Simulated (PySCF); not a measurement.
## Run report: C₄H₇ClO, excited-state calculation

System: C₄H₇ClO.
Method: TDDFT PBE0/def2-TZVP, vertical, IEF-PCM cyclohexane (non-equilibrium linear response), core orbitals frozen in the response (PySCF 2.14.0).

The geometry comes from this level: GFN2-xTB. It belongs to a series of runs on one base structure; here: solvent cyclohexane; PBE0/def2-TZVP; 1 states; guess vsap; conv 1e-08.

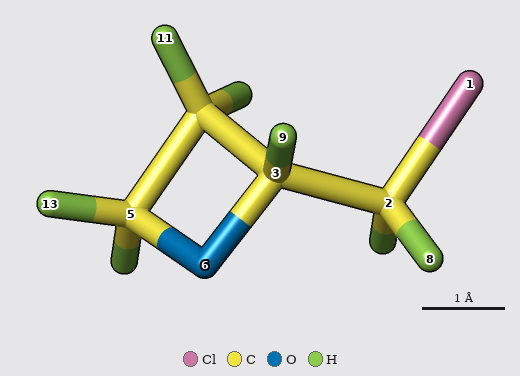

Figure 1. The input geometry (stick view, seen at a tilt; atoms are numbered from 1 in the order of the input).

Input file:
```
{"job": {"kind": "uv", "xc": "PBE0", "basis": "def2-TZVP", "solvent": "cyclohexane", "nstates": 1, "ntriplets": 0, "tda": false, "scf": {"guess": "vsap", "conv": 1e-08}}, "charge": 0, "multiplicity": 1}
Cl     2.336600     1.468621    -0.663098
C      1.606274    -0.121653    -0.352712
C      0.394056     0.040815     0.549262
C     -0.836223     0.697445    -0.089017
C     -1.498609    -0.666988     0.117657
O     -0.307592    -1.195518     0.712310
H      1.318209    -0.550103    -1.312841
H      2.358661    -0.750323     0.122695
H      0.697999     0.459565     1.515517
H     -0.701725     0.998524    -1.124255
H     -1.267158     1.515207     0.480251
H     -1.768701    -1.208709    -0.792448
H     -2.336180    -0.686399     0.818949
```

The first line tells a small driver script what to run in PySCF; the rest is the geometry in Å.

Hardware: 1 CPU thread, shared host.

Launched with:
```bash
OMP_NUM_THREADS=1 python <driver script> task.json out
```

Log:
```
final grid: 105392 points
cycle   1  E = -680.7571554652  dE =  8.846e+00  |g| = 5.791e+00  |ddm| = 1.859e+02
cycle   2  E = -654.6815508999  dE =  2.608e+01  |g| = 1.100e+01  |ddm| = 1.864e+02
cycle   3  E = -689.7641867021  dE = -3.508e+01  |g| = 2.860e+00  |ddm| = 7.815e+00
cycle   4  E = -691.2022009553  dE = -1.438e+00  |g| = 1.444e+00  |ddm| = 2.717e+00
cycle   5  E = -691.6727780349  dE = -4.706e-01  |g| = 3.873e-01  |ddm| = 1.095e+00
cycle   6  E = -691.7014777569  dE = -2.870e-02  |g| = 2.061e-01  |ddm| = 5.593e-01
cycle   7  E = -691.7099233426  dE = -8.446e-03  |g| = 2.054e-02  |ddm| = 2.101e-01
cycle   8  E = -691.7099453570  dE = -2.201e-05  |g| = 1.898e-02  |ddm| = 2.979e-02
cycle   9  E = -691.7100111823  dE = -6.583e-05  |g| = 2.309e-03  |ddm| = 1.511e-02
cycle  10  E = -691.7100119820  dE = -7.997e-07  |g| = 1.253e-03  |ddm| = 2.441e-03
cycle  11  E = -691.7100123251  dE = -3.431e-07  |g| = 1.593e-04  |ddm| = 9.708e-04
cycle  12  E = -691.7100123309  dE = -5.805e-09  |g| = 2.850e-05  |ddm| = 1.618e-04
converged SCF energy = -691.7100123309

Static polarisability (au): isotropic 66.943, principal 56.978 61.656 82.195

Singlet excitations
state   eV       nm        f      main configurations
  1   6.7607    183.4   0.02031   H->L 0.95
```

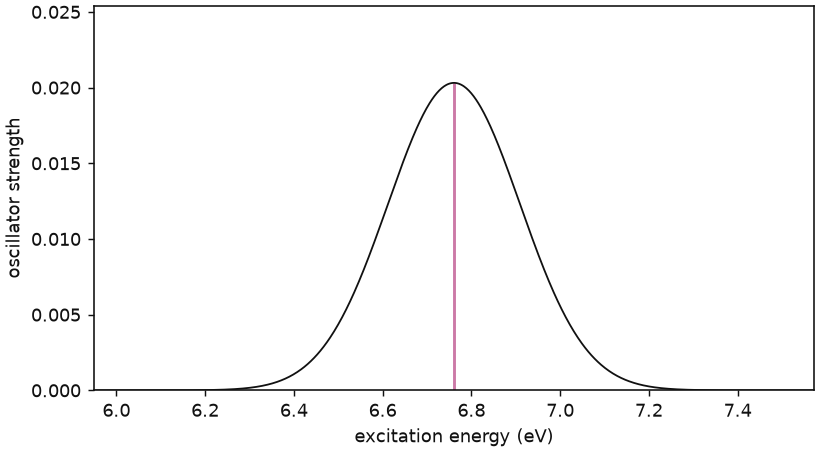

Figure 2. Computed excitations as sticks (degenerate states added up, dark ones marked on the axis), with a Gaussian envelope of 0.35 eV full width at half maximum, scaled to the tallest. Of the 1 states the lowest lies at 6.76 eV (f = 0.020); the strongest line is at 6.76 eV, or 183 nm (f = 0.020).

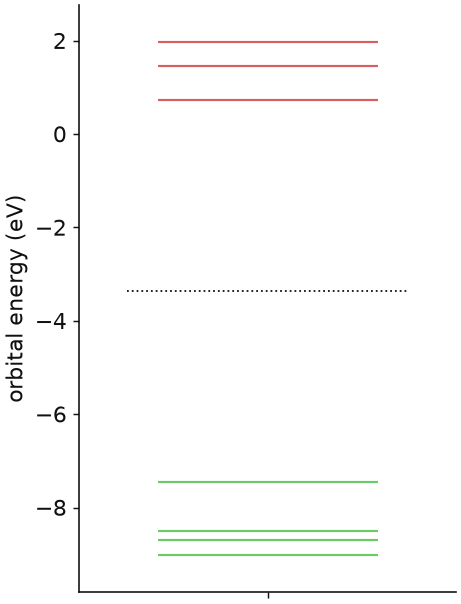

Figure 3. Orbital energies near the frontier; the dotted line parts filled from empty levels, and levels within 0.02 eV of each other stand side by side. Highest filled −7.45 eV, lowest empty 0.74 eV, 8.19 eV apart.

Key numbers:

- outcome: converged
- total energy: −691.710012 hartree
- HOMO: −7.45 eV
- LUMO: 0.74 eV
- dipole moment: 1.55 D
- mean polarisability: 66.94 a.u.
- lowest excitation: 6.76 eV
- wall time: 25 s
- peak memory: 0.99 GiB

Remarks:

Settings chosen away from the usual ones: solvent cyclohexane; PBE0/def2-TZVP; 1 states; guess vsap; conv 1e-08.

Hardware: one thread of Arm Neoverse V2. The machine was shared with other jobs.
